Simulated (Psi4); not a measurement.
**NiF2: excited-state calculation**

The run: excited-state calculation of NiF2, multiplicity 3. Method and program: TDHF/aug-cc-pVDZ, UHF (Psi4 1.11).

The run did not end well. The geometry comes from this level: GFN2-xTB.

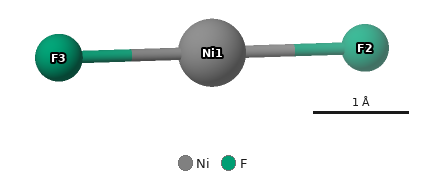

*The structure (ball-and-stick view, seen at a tilt; atoms are numbered from 1 in the order of the input). Sticks mark near contacts.*

The input (job.dat)
```
memory 1600 MB

molecule mol {
  0 3
  Ni    -0.000240    -0.000140    -0.000300
  F     -0.016850    -0.020920     1.676500
  F      0.017090     0.021060    -1.676210
  symmetry c1
  no_reorient
  no_com
}

set {
  basis aug-cc-pVDZ
  reference uhf
  tdscf_states 6
  tdscf_tda false
}

energy("td-hf")
```

Machine: 1 thread of Intel Xeon (Granite Rapids), 16 GiB of memory available, shared host.

Launched with:
```bash
psi4 -n 1 job.dat job.out
```

Output
```
Psi4 1.11 release

   => Loading Basis Set <=

    Name: AUG-CC-PVDZ
    Role: ORBITAL
    Keyword: BASIS

         ---------------------------------------------------------
                                   SCF
                              UHF Reference
                        1 Threads,   1525 MiB Core
         ---------------------------------------------------------

  ==> Geometry <==

    Molecular point group: c1
    Full point group: C1

    Geometry (in Angstrom), charge = 0, multiplicity = 3:

       Center              X                  Y                   Z               Mass
    ------------   -----------------  -----------------  -----------------  -----------------
         NI          -0.000240000000    -0.000140000000    -0.000300000000    57.935342410000
         F           -0.016850000000    -0.020920000000     1.676500000000    18.998403162730
         F            0.017090000000     0.021060000000    -1.676210000000    18.998403162730

  Running in c1 symmetry.

  Rotational constants: A = 3136469.12574  B =      0.15784  C =      0.15784 [cm^-1]
  Rotational constants: A = 94028978864.66348  B =   4731.79054  C =   4731.79030 [MHz]
  Nuclear repulsion =  171.860767653778055

  Charge       = 0
  Multiplicity = 3
  Electrons    = 46
  Nalpha       = 24
  Nbeta        = 22

  ==> Algorithm <==

  SCF Algorithm Type is DF.
  DIIS enabled.
  MOM disabled.
  Fractional occupation disabled.
  Guess Type is SAD.
  Energy threshold   = 1.00e-06
  Density threshold  = 1.00e-06
  Integral threshold = 1.00e-12

  ==> Primary Basis <==

  Basis Set: AUG-CC-PVDZ
    Blend: AUG-CC-PVDZ
    Number of shells: 37
    Number of basis functions: 105
    Number of Cartesian functions: 119
    Spherical Harmonics?: true
    Max angular momentum: 3

   => Loading Basis Set <=

    Name: (AUG-CC-PVDZ AUX)
    Role: JKFIT
    Keyword: DF_BASIS_SCF

  ==> Integral Setup <==

  DFHelper Memory: AOs need 0.040 GiB; user supplied 1.118 GiB.
  SCF_SUBTYPE=INCORE selected. In-core MEM_DF algorithm will be used.
  Using in-core AOs.

  ==> MemDFJK: Density-Fitted J/K Matrices <==

    J tasked:                   Yes
    K tasked:                   Yes
    wK tasked:                   No
    Memory [MiB]:              1144
    Algorithm:                 Core
    Schwarz Cutoff:           1E-12
    Mask sparsity (%):       1.0340
    Fitting Condition:        1E-10

   => Auxiliary Basis Set <=

  Basis Set: (AUG-CC-PVDZ AUX)
    Blend: AUG-CC-PVDZ-JKFIT + DEF2-UNIVERSAL-JKFIT
    Number of shells: 114
    Number of basis functions: 436
    Number of Cartesian functions: 579
    Spherical Harmonics?: true
    Max angular momentum: 6

  Minimum eigenvalue in the overlap matrix is 1.2795782131E-03.
  Reciprocal condition number of the overlap matrix is 2.6348569917E-04.
    Using symmetric orthogonalization.

  ==> Pre-Iterations <==

  SCF Guess: Superposition of Atomic Densities via on-the-fly atomic UHF (no occupation information).

   -------------------------
    Irrep   Nso     Nmo
   -------------------------
     A        105     105
   -------------------------
    Total     105     105
   -------------------------

  ==> Iterations <==

                           Total Energy        Delta E     RMS |[F,P]|

   @DF-UHF iter SAD: -1702.61176103168236   -1.70261e+03   0.00000e+00
   @DF-UHF iter   1: -1701.72140725107329    8.90354e-01   3.87331e-02 DIIS/ADIIS
   @DF-UHF iter   2: -1673.24004232498260    2.84814e+01   6.87760e-02 DIIS/ADIIS
   @DF-UHF iter   3: -1705.49280265648099   -3.22528e+01   9.35637e-03 DIIS/ADIIS
   @DF-UHF iter   4: -1705.73780430463421   -2.45002e-01   5.60439e-03 DIIS/ADIIS
   @DF-UHF iter   5: -1705.82514415528158   -8.73399e-02   2.39872e-03 DIIS/ADIIS
   @DF-UHF iter   6: -1705.85389856550910   -2.87544e-02   7.89218e-04 DIIS/ADIIS
   @DF-UHF iter   7: -1705.85696050777301   -3.06194e-03   3.64896e-04 DIIS/ADIIS
   @DF-UHF iter   8: -1705.85830087937984   -1.34037e-03   2.02151e-04 DIIS/ADIIS
   @DF-UHF iter   9: -1705.85860871495697   -3.07836e-04   6.50285e-05 DIIS
   @DF-UHF iter  10: -1705.85864464841598   -3.59335e-05   2.06047e-05 DIIS
   @DF-UHF iter  11: -1705.85864916311812   -4.51470e-06   1.01664e-05 DIIS
   @DF-UHF iter  12: -1705.85864990593291   -7.42815e-07   2.92539e-06 DIIS
   @DF-UHF iter  13: -1705.85865001021739   -1.04284e-07   2.22512e-06 DIIS
   @DF-UHF iter  14: -1705.85865005399933   -4.37819e-08   6.97193e-07 DIIS
  Energy and wave function converged.

  ==> Post-Iterations <==

   @Spin Contamination Metric:   8.283155289E-03
   @S^2 Expected:                2.000000000E+00
   @S^2 Observed:                2.008283155E+00
   @S   Expected:                1.000000000E+00
   @S   Observed:                1.000000000E+00

    Orbital Energies [Eh]
    ---------------------

    Alpha Occupied:

       1A   -305.642086     2A    -37.989204     3A    -33.034609
       4A    -33.001582     5A    -33.001582     6A    -26.259507
       7A    -26.259347     8A     -5.033484     9A     -3.504200
      10A     -3.420012    11A     -3.420012    12A     -1.544677
      13A     -1.529636    14A     -0.858153    15A     -0.858153
      16A     -0.825721    17A     -0.755241    18A     -0.755241
      19A     -0.630881    20A     -0.621619    21A     -0.621619
      22A     -0.590887    23A     -0.590887    24A     -0.582805

    Alpha Virtual:

      25A      0.013585    26A      0.028588    27A      0.028588
      28A      0.039817    29A      0.075274    30A      0.101359
      31A      0.101359    32A      0.118054    33A      0.118054
      34A      0.126691    35A      0.126691    36A      0.138082
      37A      0.151136    38A      0.245777    39A      0.311385
      40A      0.317396    41A      0.317396    42A      0.359292
      43A      0.359292    44A      0.403123    45A      0.403123
      46A      0.433029    47A      0.433029    48A      0.436618
      49A      0.477379    50A      0.563917    51A      0.563917
      52A      0.581780    53A      0.763589    54A      0.766239
      55A      1.189370    56A      1.189370    57A      1.354587
      58A      1.354587    59A      1.372250    60A      1.410170
      61A      1.410170    62A      1.419901    63A      1.419901
      64A      1.538685    65A      1.538685    66A      1.585309
      67A      1.642318    68A      1.642318    69A      1.724132
      70A      1.724132    71A      1.738032    72A      1.738032
      73A      1.824934    74A      1.824935    75A      1.853720
      76A      2.072115    77A      2.144911    78A      2.144911
      79A      2.161758    80A      2.436988    81A      2.465311
      82A      2.483224    83A      2.483224    84A      2.567524
      85A      2.567525    86A      3.016290    87A      3.665099
      88A      4.458089    89A      4.905501    90A      4.905501
      91A      4.923867    92A      4.923867    93A      5.032535
      94A      5.032535    95A      5.131010    96A      5.131010
      97A      5.164628    98A      5.166220    99A      5.264423
     100A      5.264423   101A      5.306346   102A      5.306346
     103A      5.700414   104A      5.700414   105A      5.970782

    Beta Occupied:

       1A   -305.640129     2A    -37.908530     3A    -32.936669
       4A    -32.936669     5A    -32.927321     6A    -26.255209
       7A    -26.255062     8A     -4.833353     9A     -3.225631
      10A     -3.225631    11A     -3.173258    12A     -1.532998
      13A     -1.516824    14A     -0.780103    15A     -0.661812
      16A     -0.661812    17A     -0.625353    18A     -0.608486
      19A     -0.608486    20A     -0.599822    21A     -0.599822
      22A     -0.555078

    Beta Virtual:

      23A      0.014519    24A      0.028675    25A      0.028675
      26A      0.039814    27A      0.078242    28A      0.101785
      29A      0.101785    30A      0.118135    31A      0.118135
      32A      0.126886    33A      0.126886    34A      0.138276
      35A      0.150970    36A      0.212224    37A      0.212224
      38A      0.252248    39A      0.311140    40A      0.321485
      41A      0.321485    42A      0.360144    43A      0.360144
      44A      0.404834    45A      0.404834    46A      0.436363
      47A      0.436363    48A      0.437928    49A      0.479767
      50A      0.583587    51A      0.611574    52A      0.611574
      53A      0.776065    54A      0.778593    55A      1.194858
      56A      1.194858    57A      1.371245    58A      1.371245
      59A      1.391150    60A      1.408796    61A      1.408796
      62A      1.420290    63A      1.420290    64A      1.583608
      65A      1.583608    66A      1.591812    67A      1.664342
      68A      1.664342    69A      1.735521    70A      1.735521
      71A      1.754577    72A      1.754577    73A      1.856141
      74A      1.856141    75A      1.863555    76A      2.082559
      77A      2.181706    78A      2.183910    79A      2.183910
      80A      2.448144    81A      2.483133    82A      2.504559
      83A      2.504559    84A      2.729185    85A      2.729185
      86A      3.055044    87A      3.699321    88A      4.480938
      89A      4.921867    90A      4.921867    91A      4.932704
      92A      4.932704    93A      5.036783    94A      5.036783
      95A      5.136167    96A      5.136167    97A      5.169517
      98A      5.175679    99A      5.302405   100A      5.302405
     101A      5.497753   102A      5.497753   103A      5.850545
     104A      5.850545   105A      6.075705

    Final Occupation by Irrep:
              A
    DOCC [    22 ]
    SOCC [     2 ]
    NA   [    24 ]
    NB   [    22 ]

  @DF-UHF Final Energy: -1705.85865005399933

   => Energetics <=

    Nuclear Repulsion Energy =            171.8607676537780549
    One-Electron Energy =               -2716.0398448089927115
    Two-Electron Energy =                 838.3204271012155004
    Total Energy =                      -1705.8586500539990993

  UHF NO Occupations:
  HONO-2 :   22  A 1.9989130
  HONO-1 :   23  A 1.0000000
  HONO-0 :   24  A 1.0000000
  LUNO+0 :   25  A 0.0010870
  LUNO+1 :   26  A 0.0005251
  LUNO+2 :   27  A 0.0005251
  LUNO+3 :   28  A 0.0004557

Computation Completed

Properties will be evaluated at   0.000000,   0.000000,   0.000000 [a0]

Properties computed using the SCF density matrix

 Multipole Moments:

 ------------------------------------------------------------------------------------
     Multipole            Electronic (a.u.)      Nuclear  (a.u.)        Total (a.u.)
 ------------------------------------------------------------------------------------

 L = 1.  Multiply by 2.5417464519 to convert [e a0] to [Debye]
 Dipole X            :          0.0078069           -0.0086172           -0.0008103
 Dipole Y            :          0.0045586           -0.0050267           -0.0004681
 Dipole Z            :          0.0092446           -0.0109415           -0.0016969
 Magnitude           :                                                    0.0019378

 ------------------------------------------------------------------------------------

	total time  =         10 seconds =       0.17 minutes

******************************************************************************************
**********                               WARNING                                **********
**********       The names of excited state variables changed between 1.5       **********
**********     and 1.6. For a quick solution, remove the symmetry specifier     **********
**********   from the variable name. For full details, see 'Notes on Psivars'   **********
**********                        in the documentation.                         **********
******************************************************************************************

         ---------------------------------------------------------
                         TDSCF excitation energies
         ---------------------------------------------------------

  ==> Options <==

     Residual threshold  : 1.0000e-04
     Initial guess       : denominators
     Reference           : UHF
     Solver type         : RPA (Hamiltonian)

  ==> Requested Excitations <==

      6 singlet states with A symmetry

  ==> Seeking the lowest 6 singlet states with A symmetry

                        Generalized Hamiltonian Solver

  ==> Options <==

    Max number of iterations        = 60
    Eigenvector tolerance           = 1.0000e-04
    Max number of expansion vectors = 1200

  => Iterations <=
                              Max[D[value]]     Max[|R|]   # vectors
  HamiltonianSolver iter   1:   4.65044e-01  2.15912e-01     24
  HamiltonianSolver iter   2:   1.06153e-01  2.72814e-01     36
  HamiltonianSolver iter   3:   2.34402e-02  1.20944e-01     48
  HamiltonianSolver iter   4:   4.03617e-02  6.18724e-01     60
  HamiltonianSolver iter   5:   2.93494e-01  3.37538e-01     72
  HamiltonianSolver iter   6:   2.72131e-02  1.08767e-01     84

RuntimeError: The H2 matrix is not Positive Definite. This means the reference state is not stable.

Printing out the relevant lines from the Psithon --> Python processed input file:
    core.IO.set_default_namespace("mol")
    core.set_global_option("BASIS", "aug-cc-pVDZ")
    core.set_global_option("REFERENCE", "uhf")
    core.set_global_option("TDSCF_STATES", 6)
    core.set_global_option("TDSCF_TDA", "false")
--> energy("td-hf")

!----------------------------------------------------------------------------------!
!                                                                                  !
!  The H2 matrix is not Positive Definite. This means the reference state is not   !
!     stable.                                                                      !
!                                                                                  !
!----------------------------------------------------------------------------------!

    Psi4 run time: 0:00:14.30
```

What the run reported

| quantity | value |
| --- | --- |
| outcome | ended with an error |
| wall time | 16 s |
| peak memory | 0.71 GiB |

The run ended with an error: “The H2 matrix is not Positive Definite. This means the reference state is not stable.”
